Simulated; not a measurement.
# Simulated STM of W(110)-(2x1)-Li, hollow site, part 2 of 3

What would an STM show on W(110)-(2x1)-Li, hollow site at several biases?

Plane-wave DFT, PBE-D3(BJ), built-in PAW (the session's first sound run).

So far, work function, upper face (eV): step 2 (relaxing the slab) 2.45.

## (3) Images and spectra

This step: plane-wave DFT, PBE-D3(BJ), built-in PAW; Tersoff-Hamann images.

In the Tersoff-Hamann model the current follows the density of the states between the Fermi level and the bias, at the tip's place. That density is a faint tail, so the mesh is dense, empty bands are added and converged tightly, and narrow windows give the spectrum.

Contents of input.yaml:

```yaml
crystal:
  lattice:
    - [5.4732805519, 0.0, 0.0]
    - [0.9122134253, 2.5801291957, 0.0]
    - [0.0, 0.0, 26.2406403598]
  atoms:
    - { symbol: W, position: [0.0, 0.0, 0.3239250218] }
    - { symbol: W, position: [0.5, 0.0, 0.3239250218] }
    - { symbol: W, position: [0.25, 0.5, 0.4090775713] }
    - { symbol: W, position: [0.75, 0.5, 0.4090775713] }
    - { symbol: W, position: [-0.000127643, -7.3728e-06, 0.494255378] }
    - { symbol: W, position: [0.5000725739, 0.0001074733, 0.4945125963] }
    - { symbol: W, position: [0.2464669112, 0.5185262139, 0.5782405977] }
    - { symbol: W, position: [0.7528812187, 0.4814755563, 0.5783459502] }
    - { symbol: Li, position: [0.4998789319, 1.0006766572, 0.6613317077] }
kpoints:
  mp_grid: { grid: [12, 24, 1] }
hamiltonian:
  xc: pbe
  dispersion: d3bj
scf:
  occupations: { method: fermi_dirac, width: 0.05 }
  convergence: { dr2_threshold: 1.0e-09 }
  n_extra_bands: 20
efield:
  axis: 3
  dipole_correction: true
  ramp_position: 0.97
  ramp_width: 0.06
output:
  band_densities:
    - { e_range: [-0.2, 0] }
    - { e_range: [-0.7, 0] }
    - { e_range: [-1.5, 0] }
    - { e_range: [0, 0.2] }
    - { e_range: [0, 0.7] }
    - { e_range: [0, 1.5] }
    - { e_range: [-2.0, -1.8] }
    - { e_range: [-1.8, -1.6] }
    - { e_range: [-1.6, -1.4] }
    - { e_range: [-1.4, -1.2] }
    - { e_range: [-1.2, -1.0] }
    - { e_range: [-1.0, -0.8] }
    - { e_range: [-0.8, -0.6] }
    - { e_range: [-0.6, -0.4] }
    - { e_range: [-0.4, -0.2] }
    - { e_range: [0.2, 0.4] }
    - { e_range: [0.4, 0.6] }
    - { e_range: [0.6, 0.8] }
    - { e_range: [0.8, 1.0] }
    - { e_range: [1.0, 1.2] }
    - { e_range: [1.2, 1.4] }
    - { e_range: [1.4, 1.6] }
    - { e_range: [1.6, 1.8] }
    - { e_range: [1.8, 2.0] }
  band_residual_tolerance: 0.0001
  dos: { projected: true, e_range: [-5, 4] }
  write_potential: true
  write_density: true
  volumetric_format: npy
```

Started as:

```sh
$ dft run input.yaml --threads 4 --pin off --max-ram 6144MiB --backend cpu --events-out ev --progress --plain --runs-dir out
```

Numbers of over 12 decimals in the logs are rounded to 6 here.

The program printed:

```text
[...]
Crystal: 9 atoms, lattice volume = 370.564 Å³
Basis set: ecut = 420 eV, 7291 PW (Γ)
Bands: 78, of which v1, the nominal top of the filled ones, is band 58 counted from 1 (57 counted from 0)
Symmetry: 1 space group operations
[...]
k-points: 146 of 288 (time reversal used)
[...]
SCF iter   1: F=—  HF=-83282.553132 eV  |F-HF|=—  |Δ(HF+E_count)|=         —  Δρ=8.91e-3  dr2=5.58e0  ethr=1.77e-3  p=0.280 e·Å  D=1.37e-1 V/Å  ΔV_dip=-3.59 eV  dr2_dipole=3.41e0  V_vac-E_F(+/−)=1.60/5.19 eV  ⟨swp⟩=8.7  Hψ=52745  notcnv=0  defer=455
[...]
SCF iter  12: F=-83282.352340 eV  HF=-83282.352340 eV  |F-HF|=8.73e-11  |Δ(HF+E_count)|=  9.60e-10  Δρ=1.72e-7  dr2=3.52e-10  ethr=1.00e-12  p=0.192 e·Å  D=9.36e-2 V/Å  ΔV_dip=-2.45 eV  dr2_dipole=4.02e-12  V_vac-E_F(+/−)=2.43/4.88 eV  ⟨swp⟩=19.7  Hψ=51156  notcnv=0
SCF 1 converged in 12 iterations: F = -83282.352340 eV  dr2 = 3.52e-10
[...]
SCF converged after 12 iterations
Free energy (F): -83282.352340 eV
[...]
Internal energy: -83282.299186 eV  (E = F + TS)
E sigma→0 (E₀):  -83282.325763 eV
Entropy (-TS):   -0.053154 eV (-5.906 meV/atom)
Fermi energy:    5.643167 eV
Dipole field:    D = 0.093554 V/Å  (p = 0.191586 e·Å, saw-weighted, corrected)
Work function:   Φ+ = 2.4257 eV   Φ− = 4.8806 eV
[...]
--- Band table (eV; the first three rows and the last of 146) ---
  k-point 0: bands = [... 54 lower, 4.8409, 4.9431, 5.8224, 6.0636, 6.2330, 6.5151, 6.6274, 7.1740, ... 16 higher]
  k-point 1: bands = [... 54 lower, 4.7829, 4.9841, 5.7640, 5.9027, 6.1217, 6.4849, 6.6271, 6.9905, ... 16 higher]
  k-point 2: bands = [... 54 lower, 4.7030, 5.0425, 5.5088, 5.5991, 5.7810, 6.3822, 6.5248, 6.8491, ... 16 higher]
  k-point 145: bands = [... 54 lower, 4.7756, 4.7920, 4.8517, 5.4140, 5.7917, 6.0627, 6.3663, 6.8271, ... 16 higher]
--- Band densities, each state counted as filled ---
  window                                       electrons  max residual (eV)  cut levels
  e_range: [-0.2, 0]                            1.034722             5.1e-6           0
  e_range: [-0.7, 0]                            4.375000             5.1e-6           0
  e_range: [-1.5, 0]                           10.201389             5.1e-6           0
  e_range: [0, 0.2]                             1.312500             3.8e-5           0
  e_range: [0, 0.7]                             4.861111             5.0e-5           0
  e_range: [0, 1.5]                            11.729167             5.0e-5           0
  e_range: [-2, -1.8]                           2.208333             3.0e-6           0
  e_range: [-1.8, -1.6]                         2.006944             2.8e-6           0
  e_range: [-1.6, -1.4]                         2.500000             3.3e-6           0
  e_range: [-1.4, -1.2]                         1.694444             3.1e-6           0
  e_range: [-1.2, -1]                           1.097222             3.4e-6           0
  e_range: [-1, -0.8]                           1.256944             3.1e-6           0
  e_range: [-0.8, -0.6]                         1.361111             3.4e-6           0
  e_range: [-0.6, -0.4]                         1.194444             3.4e-6           0
  e_range: [-0.4, -0.2]                         1.312500             3.4e-6           0
  e_range: [0.2, 0.4]                           1.187500             4.9e-5           0
  e_range: [0.4, 0.6]                           1.729167             5.0e-5           0
  e_range: [0.6, 0.8]                           1.402778             3.4e-5           0
  e_range: [0.8, 1]                             1.493056             3.5e-5           0
  e_range: [1, 1.2]                             1.750000             3.5e-5           0
  e_range: [1.2, 1.4]                           1.972222             3.4e-5           0
  e_range: [1.4, 1.6]                           1.986111             3.5e-5           0
  e_range: [1.6, 1.8]                           1.972222             3.3e-5           0
  e_range: [1.8, 2]                             2.020833             3.4e-5           0
```

Wall time 3.2 min (4 threads of Arm Neoverse V1, shared host); peak memory 4.1 GiB; 13 min of CPU time.

Reading the cycles: dr2 is the Hartree energy of the density residual (eV), the measure of convergence; HF is the Harris–Foulkes estimate of the energy, which meets the free energy F at convergence.

Numbers from this step:

| Quantity | Value |
| --- | --- |
| energy at zero smearing | -83282.3258 eV |
| work function, upper face | 2.426 eV |
| work function, lower face | 4.881 eV |
| dipole along the normal | 0.1916 e·Å |
| decay constant at -0.2 V | 0.8101 Å⁻¹ |
| decay constant at -0.7 V | 0.8555 Å⁻¹ |
| decay constant at -1.5 V | 0.8695 Å⁻¹ |
| decay constant at +0.2 V | 0.7559 Å⁻¹ |
| decay constant at +0.7 V | 0.7024 Å⁻¹ |
| step between the vacuum levels | -2.455 eV |

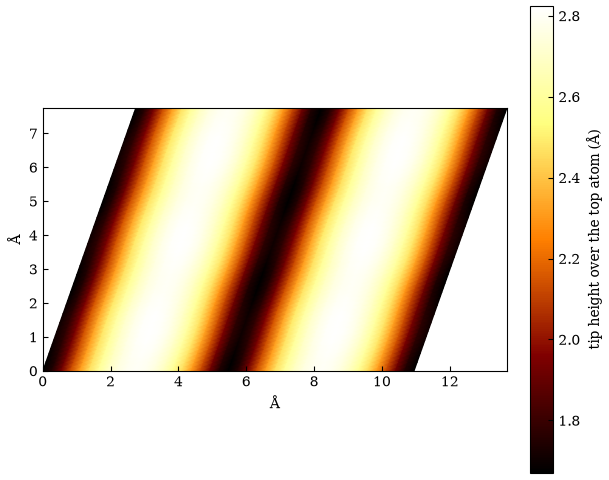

Tip height over the top atom over a1 and a2. Constant current at the density 4.010e-04 e/Å^3, sample bias +0.2 V. The cell is repeated, with its origin at the lower left corner.

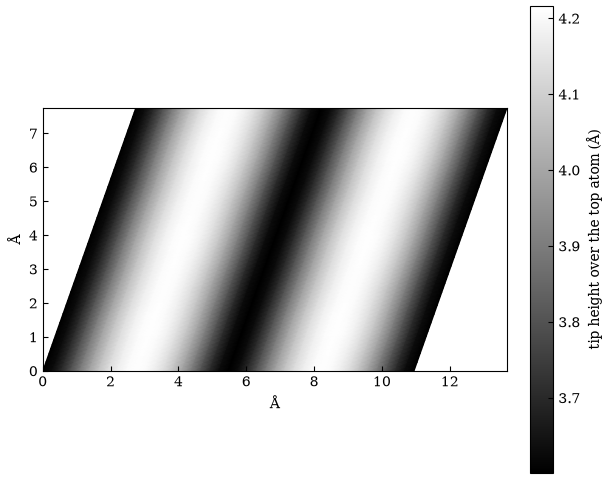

Tip height over the top atom over a1 and a2. Constant current at the density 2.605e-04 e/Å^3, sample bias +0.7 V. The cell is repeated, with its origin at the lower left corner.

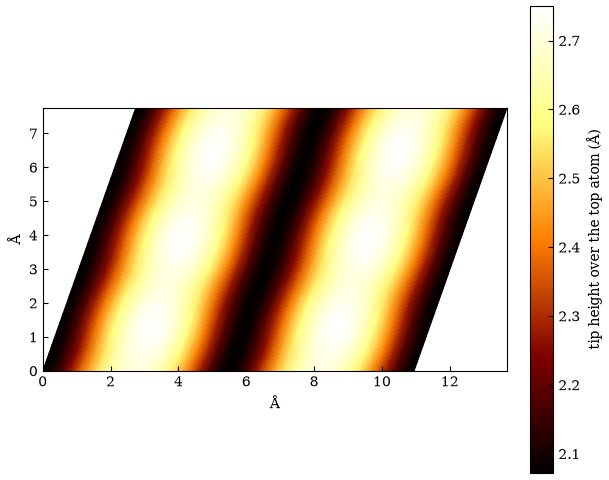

Tip height over the top atom over a1 and a2. Constant current at the density 1.944e-04 e/Å^3, sample bias -0.2 V. The cell is repeated, with its origin at the lower left corner.

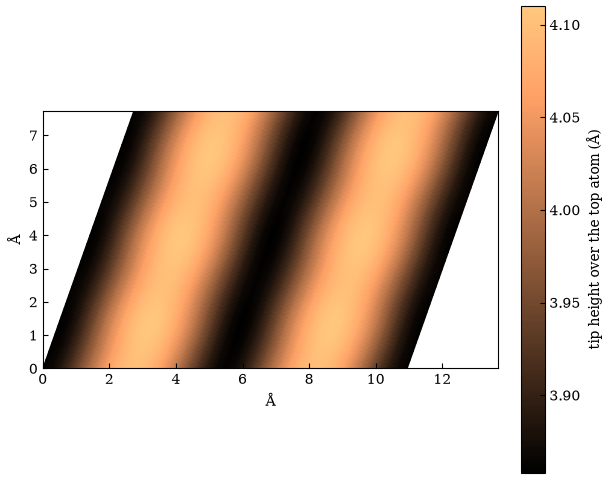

Tip height over the top atom over a1 and a2. Constant current at the density 6.259e-05 e/Å^3, sample bias -1.5 V. The cell is repeated, with its origin at the lower left corner.

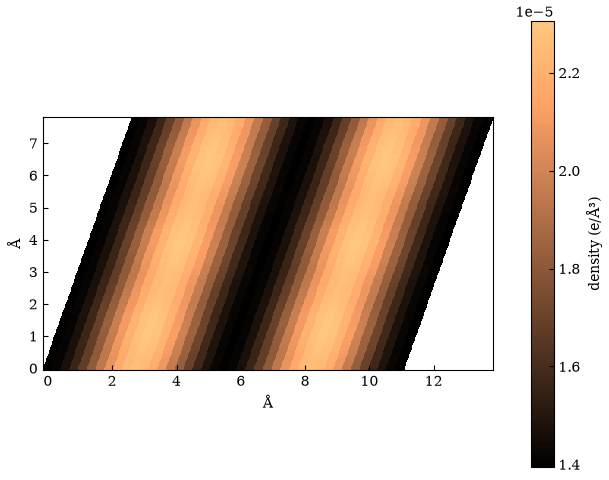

Density over a1 and a2. Constant height 4 Å over the top atom, sample bias -0.2 V. The cell is repeated, with its origin at the lower left corner.

Local density of states 4 A over the top atom against energy, zero at the Fermi level; values in e/(Å³ eV):

```
energy (eV)  mean over the cell  over Li (atom 9)
      -1.90              8.1e-6            9.2e-6
      -1.70              1.1e-5            1.2e-5
      -1.50              1.5e-5            1.7e-5
      -1.30              1.9e-5            2.1e-5
      -1.10              6.7e-6            6.9e-6
      -0.90              2.6e-5            2.9e-5
      -0.70              3.3e-5            3.9e-5
      -0.50              6.4e-5            7.6e-5
      -0.30              6.7e-5            8.0e-5
      -0.10              9.2e-5            1.1e-4
       0.10              2.2e-4            2.9e-4
       0.30              1.5e-4            2.2e-4
       0.50              4.1e-4            5.5e-4
       0.70             0.00151           0.00189
       0.90             0.00160           0.00189
       1.10             0.00132           0.00170
       1.30             0.00164           0.00215
       1.50             0.00184           0.00236
       1.70             0.00211           0.00264
       1.90             0.00116           0.00146
```

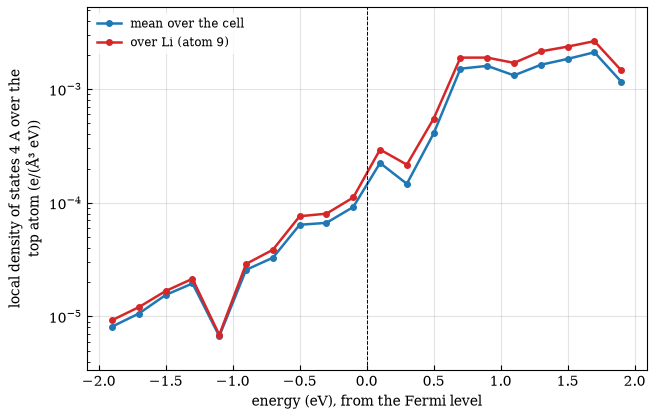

Local density of states 4 A over the top atom, plotted against energy.

States from 0 to 0.7 eV. Table of planar mean of the window's density by height over the top atom:

```
height over the top atom (Å)  planar mean of the window's density (e/Å³)
                        1.50                                     0.00623
                        1.75                                     0.00482
                        2.00                                     0.00364
                        2.25                                     0.00269
                        2.50                                     0.00197
                        2.75                                     0.00143
                        3.00                                     0.00103
                        3.25                                      7.3e-4
                        3.50                                      5.2e-4
                        3.75                                      3.7e-4
                        4.00                                      2.6e-4
                        4.25                                      1.8e-4
                        4.50                                      1.3e-4
                        4.75                                      8.9e-5
                        5.00                                      6.2e-5
                        5.25                                      4.3e-5
                        5.50                                      2.9e-5
                        5.75                                      2.0e-5
                        6.00                                      1.4e-5
                        6.25                                      9.5e-6
                        6.50                                      6.5e-6
                        6.75                                      4.4e-6
                        7.00                                      3.0e-6
```

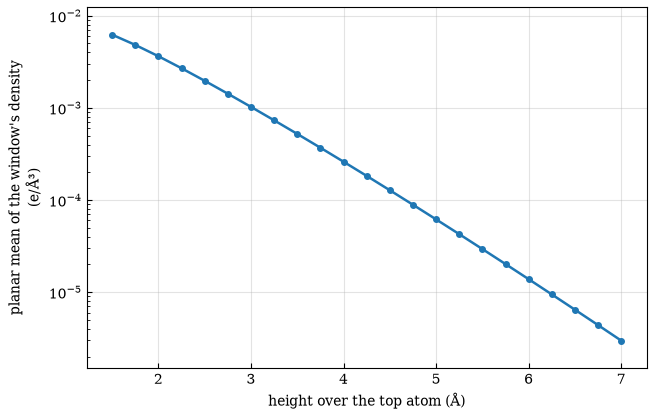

Planar mean of the window's density, plotted against height over the top atom.

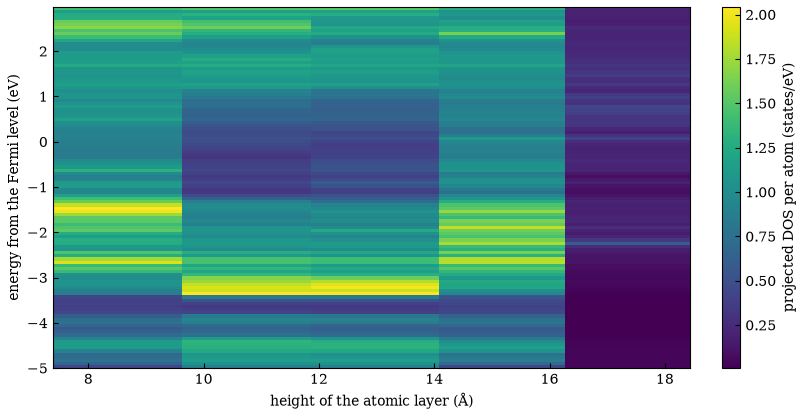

Projected DOS per atom over height of the atomic layer and energy from the Fermi level. Layers: W2 W2 W2 W2 Li from below.

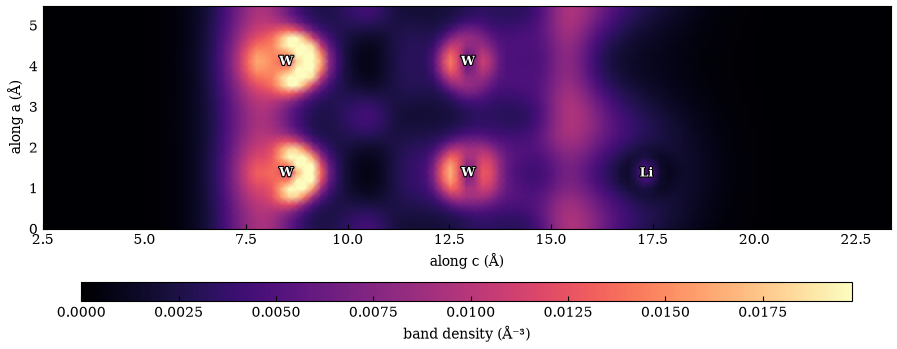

Band density in the ca plane at fractional y = 0.000, with atoms of W and Li within 0.2 Å of it. The map starts off the cell's origin, so that atoms lie inside it. The far vacuum is left out of the map.

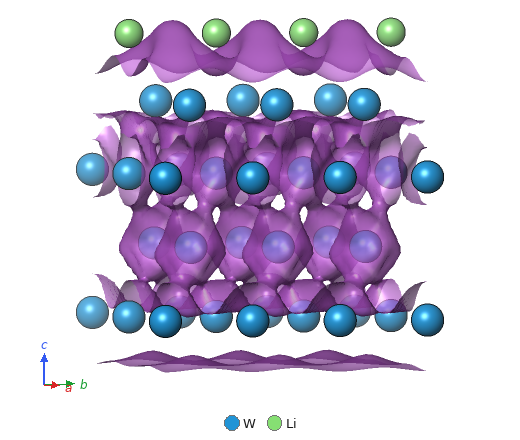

Surface of band density = 0.005 Å⁻³, which holds about 70 % of the integral of its size. 1×3×1 cells are drawn.

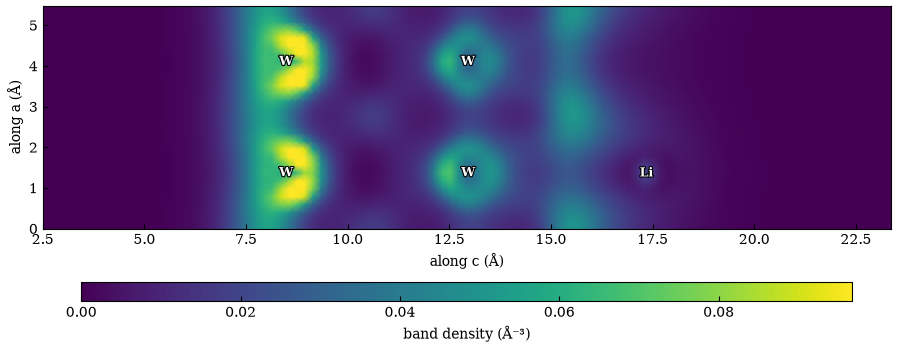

Band density in the ca plane at fractional y = 0.000, with atoms of W and Li within 0.2 Å of it. The map starts off the cell's origin, so that atoms lie inside it. The far vacuum is left out of the map.

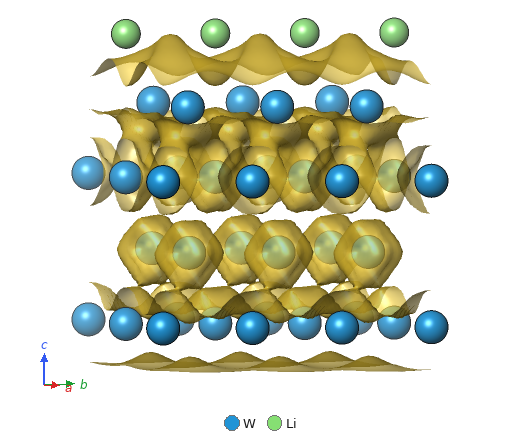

Surface of band density = 0.023 Å⁻³, which holds about 70 % of the integral of its size. 1×3×1 cells are drawn.

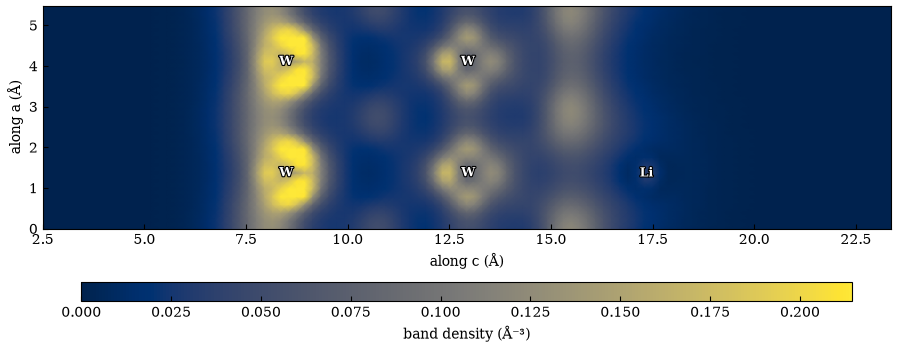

Band density in the ca plane at fractional y = 0.000, with atoms of W and Li within 0.2 Å of it. The map starts off the cell's origin, so that atoms lie inside it. The far vacuum is left out of the map.

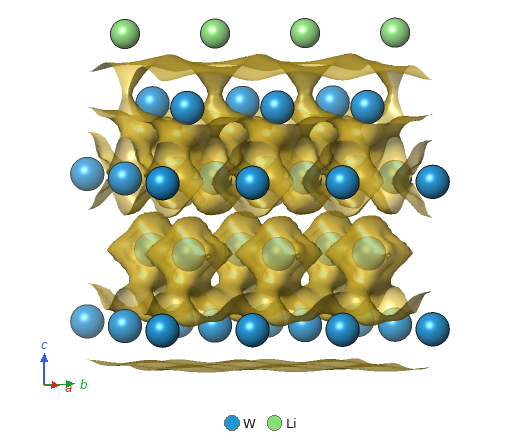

Surface of band density = 0.054 Å⁻³, which holds about 70 % of the integral of its size. 1×3×1 cells are drawn.

By hand: a state at energy E under a flat barrier decays with κ = 0.512 √(barrier in eV) Å⁻¹. For the window at +0.2 V the mean barrier is 2.43 − (+0.10) = 2.33 eV, so κ = 0.78 Å⁻¹ for states at the zone centre; the fit gives 0.76 Å⁻¹. It is smaller, as where the barrier has not reached its full height so near the surface.

Over the biases and setpoints the corrugation runs from 0.25 to 1.2 Å.

(Part 2 of 3 ends here.)

[Logs are printed without paths, hosts, clocks, repeated set-up lines and the standing remarks that a program may print on its own settings, such as how far it seeks lower states.]

[Hosts, paths, dates, database ids (printed as entryN), source tags and the programs' standing remarks are cut or masked in the printed files.]
